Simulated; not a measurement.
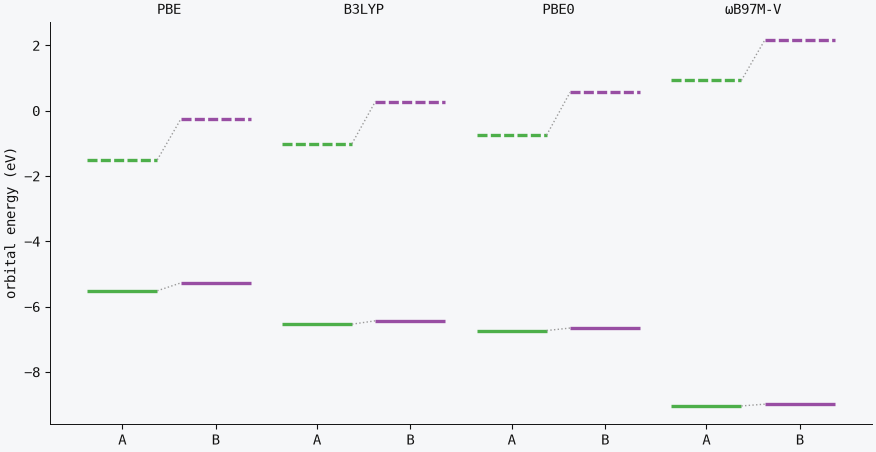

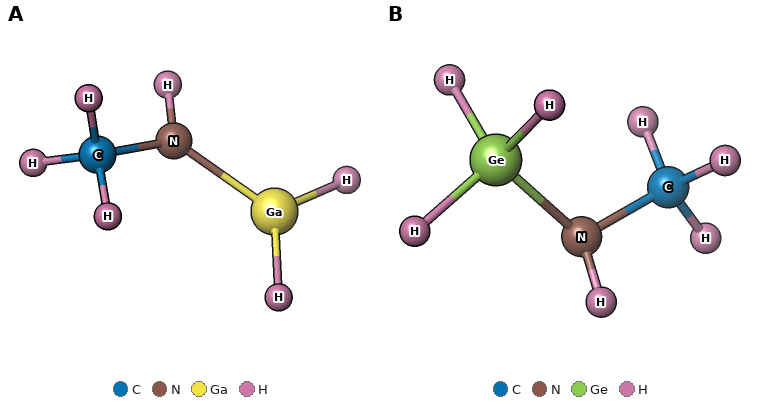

One change: A, CH₆GaN (SMILES C[NH][GaH2]), becomes B, CH₇GeN (SMILES C[NH][GeH3]). GaH₂ on N is replaced by GeH₃. HOMO (solid) and LUMO (dashed) computed in def2-TZVPP at PBE0-D4/def2-TZVP geometries, both minima by their frequencies, gas phase. Empty levels above zero depend strongly on the basis.

**What does the change do to HOMO and LUMO?**

PBE: the HOMO rises by 0.24 eV, the LUMO rises by 1.24 eV, and the separation goes from 4.01 to 5.01 eV. B3LYP: the HOMO rises by 0.10 eV, the LUMO rises by 1.29 eV, and the separation goes from 5.53 to 6.71 eV. PBE0: the HOMO rises by 0.08 eV, the LUMO rises by 1.31 eV, and the separation goes from 5.99 to 7.22 eV. ωB97M-V: the HOMO rises by 0.05 eV, the LUMO rises by 1.23 eV, and the separation goes from 9.97 to 11.15 eV.

**Do the functionals agree on the effect?**

They agree on the direction for both levels; the HOMO shift lies between 0.05 and 0.24 eV and the LUMO shift between 1.23 and 1.31 eV, while the separations themselves differ by up to 6.1 eV between functionals.
